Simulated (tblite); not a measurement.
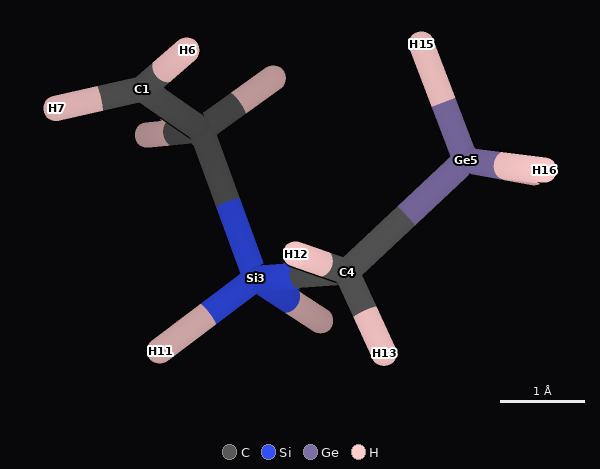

**Figure 1.** The structure (stick view, seen at a tilt; atoms are numbered from 1 in the order of the input). Sticks mark near contacts. Bond lengths as drawn: C–C 1.45 Å, C–Ge 1.96 Å, C–H 1.07 to 1.09 Å, C–Si 1.90 to 1.94 Å, Ge–H 1.49 to 1.50 Å and H–Si 1.47 Å.

**Frequency calculation, with input and output: C$_{3}$H$_{11}$GeSi**

C$_{3}$H$_{11}$GeSi, multiplicity 2, SMILES [CH2]C[SiH2][CH2][GeH3], computed with GFN2-xTB harmonic vibrations, gas phase (tblite 0.8.0).

It belongs to a series of runs on one base structure; here: H added to sp2 C.

**Output**
```
mode    cm-1     km/mol
  1      52.4      0.38
  2      80.3      0.33
  3     115.4      0.53
  4     137.2      0.07
  5     169.8      2.24
  6     222.2      6.07
  7     286.8      1.84
  8     441.9     33.44
  9     462.2     10.03
 10     469.4     98.71
 11     477.6     25.41
 12     537.7     18.14
 13     600.2     38.53
 14     634.8     23.48
 15     673.4    138.61
 16     724.1    196.76
 17     741.2    107.26
 18     769.4    358.05
 19     777.3    308.50
 20     810.0    199.59
 21     866.0    103.43
 22     870.6     98.08
 23     929.7     30.97
 24    1006.8      1.89
 25    1108.9     80.08
 26    1139.9     14.17
 27    1168.0      5.18
 28    1206.6      1.63
 29    1402.4      0.59
 30    1433.2      0.18
 31    1455.5      1.73
 32    1960.1    192.21
 33    2041.6    463.64
 34    2065.6    409.58
 35    2187.9    382.35
 36    2226.8    315.59
 37    2949.4     36.92
 38    2968.6     37.14
 39    2976.1     15.82
 40    2983.0     40.86
 41    3116.9     22.00
 42    3160.5     50.57
```

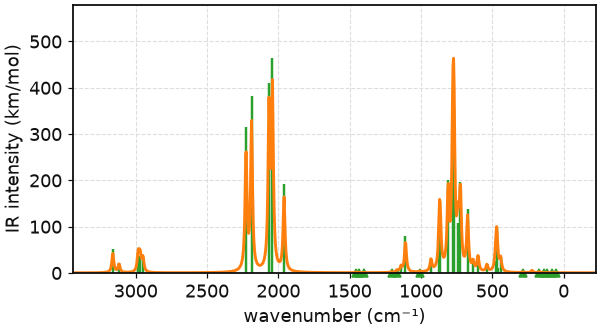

**Figure 2.** Harmonic infrared spectrum, unscaled: sticks (degenerate modes added up, dark ones marked on the axis) with a Lorentzian envelope of 16 cm⁻¹ full width, scaled to the tallest stick. 42 modes from 52 to 3160 cm⁻¹, none imaginary. The strongest line is at 2042 cm⁻¹ (464 km/mol).

This output came from the following input.

**The input**
```
{"job": {"kind": "ir", "xc": "GFN2-xTB", "basis": "xTB"}, "charge": 0, "multiplicity": 2}
C     -2.093311     0.310879     0.539589
C     -1.488726     0.382418    -0.779601
Si    -0.183399    -1.045747    -0.938263
C      1.084298    -0.863229     0.464473
Ge     1.899039     0.921160     0.575778
H     -1.615565     0.773942     1.382869
H     -2.930637    -0.334000     0.722828
H     -2.225117     0.249904    -1.570425
H     -0.963755     1.326178    -0.934496
H      0.495292    -0.967867    -2.240954
H     -0.885348    -2.328937    -0.816059
H      0.612861    -1.087604     1.420730
H      1.874642    -1.600022     0.324339
H      2.468735     1.359034    -0.736963
H      0.919436     1.965411     1.005284
H      3.023957     0.947424     1.569460
```

The first line tells a small driver script what to run in tblite; the rest is the geometry in Å.

Launched with:
```bash
OMP_NUM_THREADS=1 python <driver script> task.json out
```

**Results in brief**

| quantity | value |
| --- | --- |
| outcome | converged |
| total energy | −423.9216 eV |
| zero-point energy | 72.0610 kcal/mol |
| hardware | 1 CPU thread, shared host |
| peak memory | 0.18 GiB |

Timing: the GFN2-xTB harmonic vibrations run behind this (16 atoms in its input) needed 0.4 s of wall time on one thread of Arm Neoverse V2. The machine was shared with other jobs.
